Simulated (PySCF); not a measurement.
## Electronic structure of C₇H₄BF₂N (SMILES N#Cc1ccccc1B(F)F) in real space

Input

```
{"job": {"kind": "nmr", "xc": "PBE0", "basis": "pcSseg-1"}, "charge": 0, "multiplicity": 1}
N      1.449784     3.145154    -0.177533
C      0.888096     2.147915    -0.126810
C      0.124458     0.955872    -0.073761
C     -1.260854     1.071498    -0.179321
C     -2.055073    -0.059343    -0.136854
C     -1.472522    -1.308748     0.012931
C     -0.098330    -1.424900     0.119112
C      0.736443    -0.304390     0.077857
B      2.279308    -0.493367     0.195488
F      3.161331     0.480738     0.172427
F      2.809258    -1.696072     0.328338
H     -1.701557     2.050748    -0.295065
H     -3.127358     0.033858    -0.221379
H     -2.091153    -2.192621     0.046612
H      0.353755    -2.398352     0.236047
```

Launched as:

```sh
OMP_NUM_THREADS=1 python probes_run.py task.json out
```

Geometry: GFN2-xTB.

All numbers below come from PySCF, PBE0/pcSseg-1, SCF density, gas phase, non-relativistic.

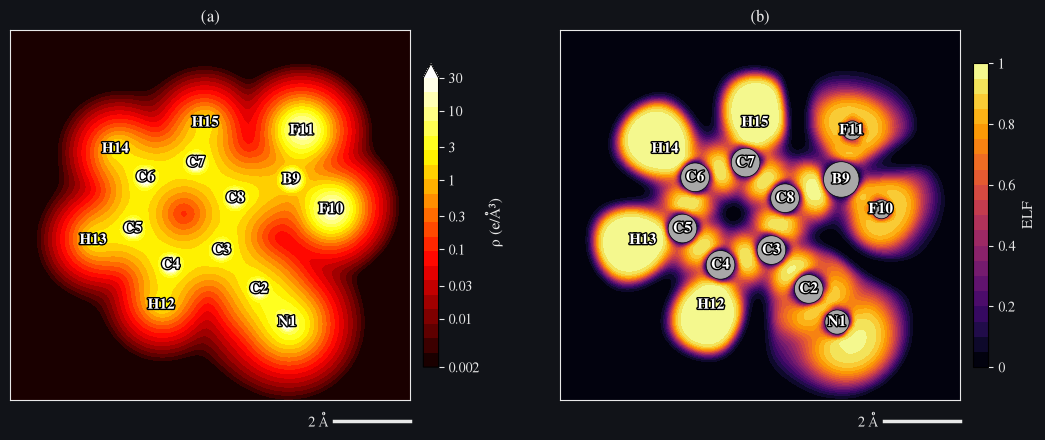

Figure 1. (a) electron density; (b) electron localisation function on the molecular plane. Grey discs cover the atomic cores in the ELF map.

### Read the bonding off the picture.

- Atoms in the plane: N, C, B, F and H.
- C–N (1.15 Å): ρ is about 3.6 e/Å³ halfway; the ELF peaks at about 0.85 between the atoms; a short, multiple covalent bond.
- B–F (1.31 Å): the density is about 2.3 e/Å³ at the midpoint; the ELF peaks at about 0.85 between the atoms: a polar covalent bond.
- C–C (1.38 Å): the density is about 2.1 e/Å³ at the midpoint; the ELF peaks at about 0.95 between the atoms, as expected for localised, covalent bonding.
- C–B (1.56 Å): ρ at the midpoint is about 1.5 e/Å³; the ELF peaks at about 1 between the atoms: a shared electron pair.
- C–H (1.08 Å): ρ is about 2.1 e/Å³ halfway; the ELF climbs to about 1 towards the hydrogen, as it does in any bond to H (an ordinary covalent bond to hydrogen).
- The ELF also peaks beside N1, F10 and F11, away from the bonds: lone-pair regions.

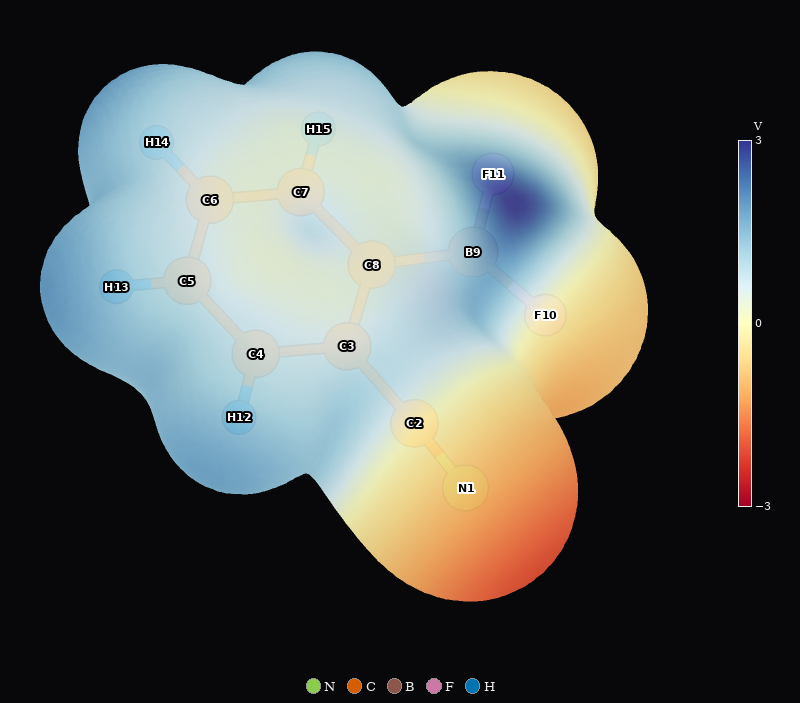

Figure 2. The electrostatic potential painted on the density surface at 0.004 e/bohr³, seen at a tilt; red is negative and blue positive.

### Where is the surface potential most negative and most positive?

The most negative region (about −2.0 V) lies over N1, the most positive (about +2.8 V) over B9. N1 is a likely acceptor of a hydrogen bond.

### How polar is the molecule by this calculation?

Its dipole moment is 5.60 D.

Timing: the PBE0/pcSseg-1 NMR shielding run behind this (15 atoms in its input) took 73 s of wall time on one thread of Arm Neoverse N1, with a peak memory of 0.92 GiB. The host was shared with other jobs.
